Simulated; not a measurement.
Nudged elastic band, with input and output: C3H7FSSi (part 1 of 2)

The run: nudged elastic band of C3H7FSSi. Method and program: RKS B3LYP-D4/def2-SVP.

It belongs to a series of runs on one base structure; here: band between the two ends. Figures and captions count atoms from 1; the log counts them from 0 in places.

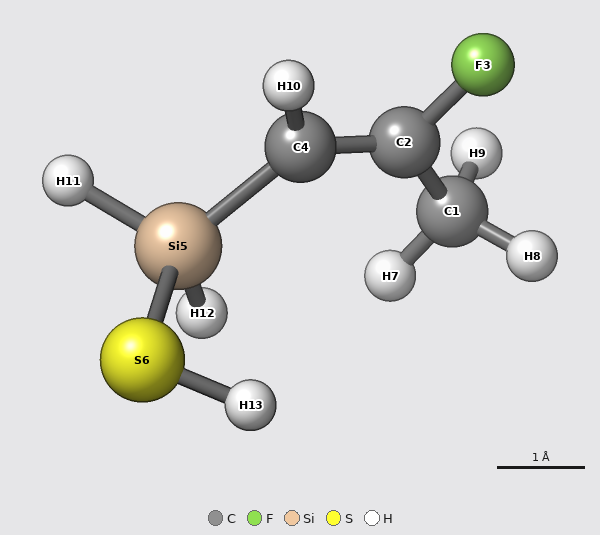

**Figure 1.** The starting structure (ball-and-stick view, seen at a tilt; atoms are numbered from 1 in the order of the input).

### Results in brief

| quantity | value |
| --- | --- |
| outcome | converged |
| highest image above the start | 2.696 eV |
| highest image above the end | 2.723 eV |
| hardware | 2 threads of Arm Neoverse V2, 24 GiB of memory available, shared host |
| wall time | 18 min (CPU time 35 min) |
| peak memory | 0.35 GiB |

### Remarks

Whether the highest image is a saddle point, and of what order, was not checked.

### Input file
```yaml
crystal:
  periodic: [false, false, false]
  atoms:
    - { symbol: C, position_ang: [-0.88709, 1.33169, 1.028073] }
    - { symbol: C, position_ang: [0.188072, 0.32318, 1.253384] }
    - { symbol: F, position_ang: [0.812792, 0.54735, 2.42797] }
    - { symbol: C, position_ang: [0.58897, -0.705733, 0.492994] }
    - { symbol: Si, position_ang: [-0.062187, -1.218926, -1.167672] }
    - { symbol: S, position_ang: [1.448102, -1.012987, -2.706706] }
    - { symbol: H, position_ang: [-1.405785, 1.17645, 0.074672] }
    - { symbol: H, position_ang: [-0.455628, 2.346105, 1.044937] }
    - { symbol: H, position_ang: [-1.622356, 1.281675, 1.848189] }
    - { symbol: H, position_ang: [1.424234, -1.287665, 0.901552] }
    - { symbol: H, position_ang: [-0.371718, -2.674776, -1.191422] }
    - { symbol: H, position_ang: [-1.292431, -0.447821, -1.505769] }
    - { symbol: H, position_ang: [1.655424, 0.306758, -2.485403] }
basis:
  gaussian: { orbitals: def2-SVP }
hamiltonian:
  xc: b3lyp
  dispersion: d4
neb:
  order_check: false
  images: 5
  f_tol: 0.05
  max_iterations: 60
  final_atoms:
    - { symbol: C, position_ang: [-0.68734955, 1.50959483, 1.64266559] }
    - { symbol: C, position_ang: [-0.12459678, 0.37787031, 0.85344891] }
    - { symbol: F, position_ang: [0.97251471, -0.1408136, 1.44570399] }
    - { symbol: C, position_ang: [-0.55076759, -0.1484053, -0.3010782] }
    - { symbol: Si, position_ang: [0.30232158, -1.5600917, -1.1737571] }
    - { symbol: S, position_ang: [2.24393989, -1.01942844, -1.96965781] }
    - { symbol: H, position_ang: [-1.5904802, 1.91473702, 1.1687838] }
    - { symbol: H, position_ang: [0.062409, 2.31306038, 1.737244] }
    - { symbol: H, position_ang: [-0.93244609, 1.17565361, 2.66456749] }
    - { symbol: H, position_ang: [-1.44272877, 0.3046991, -0.74422035] }
    - { symbol: H, position_ang: [0.60186259, -2.69324775, -0.25871961] }
    - { symbol: H, position_ang: [-0.60404422, -2.02054293, -2.26475909] }
    - { symbol: H, position_ang: [1.76976444, -0.04778554, -2.78542262] }
  initial_path:
    images:
      - { positions_ang: [[-0.88709, 1.33169, 1.028073], [0.188072, 0.32318, 1.253384], [0.812792, 0.54735, 2.42797], [0.58897, -0.705733, 0.492994], [-0.062187, -1.218926, -1.167672], [1.448102, -1.012987, -2.706706], [-1.405785, 1.17645, 0.074672], [-0.455628, 2.346105, 1.044937], [-1.622356, 1.281675, 1.848189], [1.424234, -1.287665, 0.901552], [-0.371718, -2.674776, -1.191422], [-1.292431, -0.447821, -1.505769], [1.655424, 0.306758, -2.485403]] }
      - { positions_ang: [[-0.77377334, 1.31701494, 0.96006091], [0.23142519, 0.28355477, 1.22836345], [0.84255665, 0.46770943, 2.40910155], [0.62277994, -0.76119611, 0.48010407], [-0.03264687, -1.28512416, -1.17584304], [1.37043656, -0.80913914, -2.68759498], [-1.27859222, 1.19379659, -0.00679206], [-0.30629155, 2.32872411, 0.97098921], [-1.54791326, 1.32551625, 1.76369241], [0.99972386, -1.20879474, 1.16795771], [-0.19371632, -2.74206373, -1.2326747], [-1.31839744, -0.63421774, -1.4555555], [1.4048078, 0.48951955, -2.40701002]] }
      - { positions_ang: [[-0.66045669, 1.30233988, 0.89204882], [0.27477838, 0.24392953, 1.2033429], [0.8723213, 0.38806886, 2.3902331], [0.65658988, -0.81665922, 0.46721414], [-0.00310674, -1.35132232, -1.18401408], [1.29277113, -0.60529128, -2.66848397], [-1.15139945, 1.21114317, -0.08825613], [-0.15695509, 2.31134322, 0.89704142], [-1.47347053, 1.3693575, 1.67919581], [0.57521372, -1.12992448, 1.43436342], [-0.01571463, -2.80935146, -1.27392739], [-1.34436388, -0.82061449, -1.405342], [1.1541916, 0.6722811, -2.32861704]] }
      - { positions_ang: [[-0.54714003, 1.28766482, 0.82403672], [0.31813158, 0.2043043, 1.17832235], [0.90208595, 0.30842829, 2.37136465], [0.69039982, -0.87212233, 0.45432421], [0.0264334, -1.41752049, -1.19218511], [1.21510569, -0.40144342, -2.64937295], [-1.02420667, 1.22848976, -0.16972019], [-0.00761864, 2.29396232, 0.82309362], [-1.39902779, 1.41319874, 1.59469922], [0.15070358, -1.05105422, 1.70076914], [0.16228705, -2.87663919, -1.31518009], [-1.37033031, -1.00701123, -1.35512851], [0.90357539, 0.85504265, -2.25022407]] }
      - { positions_ang: [[-0.59387654, 1.36164149, 1.09691301], [0.17055546, 0.26215964, 1.0700312], [0.9255622, 0.158681, 2.0628111], [0.27667735, -0.63088332, 0.2025234], [0.11839613, -1.46504422, -1.18604244], [1.55805042, -0.60743843, -2.42280123], [-1.21296451, 1.45723884, 0.27644781], [0.01572391, 2.30032834, 1.12781042], [-1.24350056, 1.33401703, 1.95132198], [-0.38044054, -0.59913645, 0.88577264], [0.30881223, -2.81550871, -0.9630266], [-1.11490162, -1.34485513, -1.6583387], [1.19230507, 0.55409992, -2.42862358]] }
      - { positions_ang: [[-0.64061305, 1.43561816, 1.3697893], [0.02297934, 0.32001498, 0.96174006], [0.94903845, 0.0089337, 1.75425755], [-0.13704512, -0.38964431, -0.0492774], [0.21035885, -1.51256796, -1.17989977], [1.90099516, -0.81343343, -2.19622952], [-1.40172235, 1.68598793, 0.7226158], [0.03906645, 2.30669436, 1.43252721], [-1.08797332, 1.25483532, 2.30794473], [-0.91158466, -0.14721867, 0.07077614], [0.45533741, -2.75437823, -0.61087311], [-0.85947292, -1.68269903, -1.9615489], [1.48103475, 0.25315719, -2.6070231]] }
      - { positions_ang: [[-0.68734955, 1.50959483, 1.64266559], [-0.12459678, 0.37787031, 0.85344891], [0.97251471, -0.1408136, 1.44570399], [-0.55076759, -0.1484053, -0.3010782], [0.30232158, -1.5600917, -1.1737571], [2.24393989, -1.01942844, -1.96965781], [-1.5904802, 1.91473702, 1.1687838], [0.062409, 2.31306038, 1.737244], [-0.93244609, 1.17565361, 2.66456749], [-1.44272877, 0.3046991, -0.74422035], [0.60186259, -2.69324775, -0.25871961], [-0.60404422, -2.02054293, -2.26475909], [1.76976444, -0.04778554, -2.78542262]] }
```

Launch command:
```bash
dft run input.yaml --threads 2 --pin off --max-ram 3072MiB --backend cpu --events-out ev --progress --plain --runs-dir out
```

### Output
```
Engine: dft, aarch64-unknown-linux-gnu
Functional definition: B3LYP
  parameter a0 = 0.2
  parameter ax = 0.72
  parameter ac = 0.81
  exchange = (1 - a0 - ax)*slater_x + ax*b88_x + a0*exact_x
  correlation = (1 - ac)*vwn_rpa_c + ac*lyp_c
1371 factors; integrals over basis functions are off by at most 3.0e-4 eV
mean field evaluation 1: about -24639.4753 eV, gradient 5.2e1 eV
mean field evaluation 2: about -24637.0241 eV, gradient 5.8e1 eV
mean field evaluation 4: about -24646.0761 eV, gradient 3.3e0 eV
mean field evaluation 8: about -24646.1282 eV, gradient 2.8e-1 eV
mean field evaluation 16: about -24646.1284 eV, gradient 6.5e-5 eV
mean field -24646.12836042 eV, -905.7285114996 hartree, gradient 6.5e-5 eV, S^2 0.000000; 0 other end points of the search recorded, 0 dependent functions left out
the calculation of the forces begins
reference -24646.12862612 eV, -905.7285212638 hartree; 32, 32 occupied and 95, 95 virtual orbitals, 1371 factors
1371 factors; integrals over basis functions are off by at most 3.7e-4 eV
mean field evaluation 32: about -24646.1567 eV, gradient 5.5e-5 eV
mean field -24646.15665800 eV, -905.7295514165 hartree, gradient 5.5e-5 eV, S^2 0.000000; 0 other end points of the search recorded, 0 dependent functions left out
[... from here on the field's lines of each further geometry are left out, up to the last ...]
NEB iter   1: max|band force component| = 2.090e1 eV/Å  barrier→ = 8.5141 eV  barrier← = 8.5409 eV  Δτ_max = 0.2000 Å  (188 SCF iters)
NEB iter   2: max|band force component| = 5.667e0 eV/Å  barrier→ = 4.7597 eV  barrier← = 4.7865 eV  Δτ_max = 0.2000 Å  (156 SCF iters)
NEB iter   3: max|band force component| = 2.635e0 eV/Å  barrier→ = 3.7576 eV  barrier← = 3.7844 eV  Δτ_max = 0.2000 Å  (157 SCF iters)
NEB iter   4: max|band force component| = 2.529e0 eV/Å  barrier→ = 3.4880 eV  barrier← = 3.5148 eV  Δτ_max = 0.2000 Å  (149 SCF iters)
NEB iter   5: max|band force component| = 2.622e0 eV/Å  barrier→ = 3.0302 eV  barrier← = 3.0570 eV  Δτ_max = 0.1002 Å  (153 SCF iters)
NEB iter   6: max|band force component| = 2.367e0 eV/Å  barrier→ = 2.5212 eV  barrier← = 2.5479 eV  Δτ_max = 0.0995 Å  (149 SCF iters)
NEB iter   7: max|band force component| = 1.712e0 eV/Å  barrier→ = 2.1047 eV  barrier← = 2.1315 eV  Δτ_max = 0.0988 Å  (148 SCF iters)
NEB iter   8: max|band force component| = 1.241e0 eV/Å  barrier→ = 1.8206 eV  barrier← = 1.8474 eV  Δτ_max = 0.1003 Å  (148 SCF iters)
NEB iter   9: max|band force component| = 9.767e-1 eV/Å  barrier→ = 1.6217 eV  barrier← = 1.6485 eV  Δτ_max = 0.1010 Å  (146 SCF iters)
NEB iter  10: max|band force component| = 7.273e-1 eV/Å  barrier→ = 1.4840 eV  barrier← = 1.5107 eV  Δτ_max = 0.1007 Å  (146 SCF iters)
NEB iter  11: max|band force component| = 1.369e0 eV/Å  barrier→ = 1.4078 eV  barrier← = 1.4345 eV  CI = image 4  Δτ_max = 0.2000 Å  (146 SCF iters)
NEB iter  12: max|band force component| = 1.100e0 eV/Å  barrier→ = 1.5337 eV  barrier← = 1.5604 eV  CI = image 4  Δτ_max = 0.1993 Å  (146 SCF iters)
NEB iter  13: max|band force component| = 1.323e0 eV/Å  barrier→ = 1.9630 eV  barrier← = 1.9898 eV  CI = image 4  Δτ_max = 0.2000 Å  (146 SCF iters)
NEB iter  14: max|band force component| = 1.587e0 eV/Å  barrier→ = 1.9291 eV  barrier← = 1.9558 eV  CI = image 4  Δτ_max = 0.2000 Å  (144 SCF iters)
NEB iter  15: max|band force component| = 1.501e0 eV/Å  barrier→ = 2.0824 eV  barrier← = 2.1091 eV  CI = image 4  Δτ_max = 0.2000 Å  (146 SCF iters)
NEB iter  16: max|band force component| = 1.035e0 eV/Å  barrier→ = 2.3960 eV  barrier← = 2.4227 eV  CI = image 4  Δτ_max = 0.1994 Å  (149 SCF iters)
NEB iter  17: max|band force component| = 8.700e-1 eV/Å  barrier→ = 2.8262 eV  barrier← = 2.8530 eV  CI = image 4  Δτ_max = 0.2000 Å  (152 SCF iters)
NEB iter  18: max|band force component| = 1.243e0 eV/Å  barrier→ = 3.0050 eV  barrier← = 3.0317 eV  CI = image 4  Δτ_max = 0.1012 Å  (159 SCF iters)
NEB iter  19: max|band force component| = 6.120e-1 eV/Å  barrier→ = 2.9672 eV  barrier← = 2.9940 eV  CI = image 4  Δτ_max = 0.1002 Å  (163 SCF iters)
NEB iter  20: max|band force component| = 4.191e-1 eV/Å  barrier→ = 2.9161 eV  barrier← = 2.9429 eV  CI = image 4  Δτ_max = 0.2000 Å  (158 SCF iters)
NEB iter  21: max|band force component| = 3.420e-1 eV/Å  barrier→ = 2.8559 eV  barrier← = 2.8827 eV  CI = image 4  Δτ_max = 0.1920 Å  (154 SCF iters)
NEB iter  22: max|band force component| = 4.095e-1 eV/Å  barrier→ = 2.8167 eV  barrier← = 2.8435 eV  CI = image 4  Δτ_max = 0.0965 Å  (150 SCF iters)
NEB iter  23: max|band force component| = 3.432e-1 eV/Å  barrier→ = 2.8033 eV  barrier← = 2.8301 eV  CI = image 4  Δτ_max = 0.0677 Å  (152 SCF iters)
NEB iter  24: max|band force component| = 2.000e-1 eV/Å  barrier→ = 2.7951 eV  barrier← = 2.8218 eV  CI = image 4  Δτ_max = 0.0700 Å  (154 SCF iters)
NEB iter  25: max|band force component| = 1.879e-1 eV/Å  barrier→ = 2.7882 eV  barrier← = 2.8149 eV  CI = image 4  Δτ_max = 0.0662 Å  (152 SCF iters)
NEB iter  26: max|band force component| = 1.772e-1 eV/Å  barrier→ = 2.7824 eV  barrier← = 2.8092 eV  CI = image 4  Δτ_max = 0.0940 Å  (153 SCF iters)
NEB iter  27: max|band force component| = 1.865e-1 eV/Å  barrier→ = 2.7763 eV  barrier← = 2.8030 eV  CI = image 4  Δτ_max = 0.0971 Å  (151 SCF iters)
NEB iter  28: max|band force component| = 1.692e-1 eV/Å  barrier→ = 2.7685 eV  barrier← = 2.7952 eV  CI = image 4  Δτ_max = 0.0975 Å  (150 SCF iters)
NEB iter  29: max|band force component| = 1.883e-1 eV/Å  barrier→ = 2.7602 eV  barrier← = 2.7870 eV  CI = image 4  Δτ_max = 0.0965 Å  (151 SCF iters)
NEB iter  30: max|band force component| = 1.913e-1 eV/Å  barrier→ = 2.7526 eV  barrier← = 2.7793 eV  CI = image 4  Δτ_max = 0.0967 Å  (152 SCF iters)
NEB iter  31: max|band force component| = 2.050e-1 eV/Å  barrier→ = 2.7453 eV  barrier← = 2.7721 eV  CI = image 4  Δτ_max = 0.1929 Å  (149 SCF iters)
NEB iter  32: max|band force component| = 2.100e-1 eV/Å  barrier→ = 2.7322 eV  barrier← = 2.7590 eV  CI = image 4  Δτ_max = 0.1144 Å  (153 SCF iters)
NEB iter  33: max|band force component| = 1.903e-1 eV/Å  barrier→ = 2.7241 eV  barrier← = 2.7508 eV  CI = image 4  Δτ_max = 0.0565 Å  (151 SCF iters)
NEB iter  34: max|band force component| = 2.018e-1 eV/Å  barrier→ = 2.7180 eV  barrier← = 2.7448 eV  CI = image 4  Δτ_max = 0.0372 Å  (154 SCF iters)
NEB iter  35: max|band force component| = 2.370e-1 eV/Å  barrier→ = 2.7173 eV  barrier← = 2.7441 eV  CI = image 4  Δτ_max = 0.0319 Å  (149 SCF iters)
NEB iter  36: max|band force component| = 2.376e-1 eV/Å  barrier→ = 2.7180 eV  barrier← = 2.7447 eV  CI = image 4  Δτ_max = 0.0159 Å  (155 SCF iters)
NEB iter  37: max|band force component| = 2.211e-1 eV/Å  barrier→ = 2.7167 eV  barrier← = 2.7435 eV  CI = image 4  Δτ_max = 0.0319 Å  (141 SCF iters)
NEB iter  38: max|band force component| = 1.999e-1 eV/Å  barrier→ = 2.7146 eV  barrier← = 2.7414 eV  CI = image 4  Δτ_max = 0.0638 Å  (150 SCF iters)
NEB iter  39: max|band force component| = 1.541e-1 eV/Å  barrier→ = 2.7111 eV  barrier← = 2.7378 eV  CI = image 4  Δτ_max = 0.1141 Å  (143 SCF iters)
NEB iter  40: max|band force component| = 1.020e-1 eV/Å  barrier→ = 2.7071 eV  barrier← = 2.7338 eV  CI = image 4  Δτ_max = 0.0411 Å  (153 SCF iters)
NEB iter  41: max|band force component| = 1.087e-1 eV/Å  barrier→ = 2.7041 eV  barrier← = 2.7308 eV  CI = image 4  Δτ_max = 0.0205 Å  (149 SCF iters)
NEB iter  42: max|band force component| = 1.328e-1 eV/Å  barrier→ = 2.7013 eV  barrier← = 2.7280 eV  CI = image 4  Δτ_max = 0.0205 Å  (138 SCF iters)
NEB iter  43: max|band force component| = 1.784e-1 eV/Å  barrier→ = 2.7036 eV  barrier← = 2.7304 eV  CI = image 4  Δτ_max = 0.0154 Å  (130 SCF iters)
```
